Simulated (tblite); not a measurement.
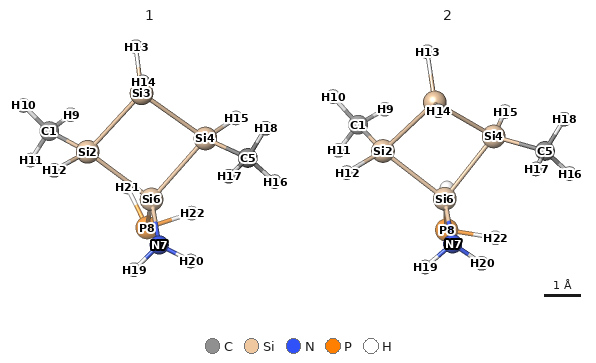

Two geometries of C2H14NPSi4, drawn at one scale. One is the start of a relaxation, the other its converged end. Style: ball-and-stick. Shown at a tilt.

Level of theory: GFN2-xTB geometry optimisation, gas phase in tblite 0.8.0. 

Q: Which geometry has the lower energy?

A: Structure 1 is the relaxed one. The energy falls by 0.884 eV in 151 geometry steps. H22 moves most after the best rigid fit: 0.96 Å. Largest moves by element: H 0.96 Å, C 0.45 Å, Si 0.44 Å, P 0.39 Å, N 0.22 Å. Among the contacts that change: Si4–Si6 2.278 → 2.398 Å, Si2–Si6 2.270 → 2.389 Å, Si6–P8 2.175 → 2.279 Å, Si3–Si4 2.274 → 2.367 Å. Bond angles that change, for instance: H13–Si3–H14 112.2° → 102.1°, C5–Si4–H15 114.4° → 104.5°, C1–Si2–H12 113.3° → 104.5°. Groups turn about Si6–P8 by about 25°, Si3–Si4 by about 20°.

The GFN2-xTB geometry optimisation behind this (22 atoms in its input) took 2.2 s of wall time on one thread of Arm Neoverse V1, with a peak memory of 0.18 GiB. The host was shared with other jobs.
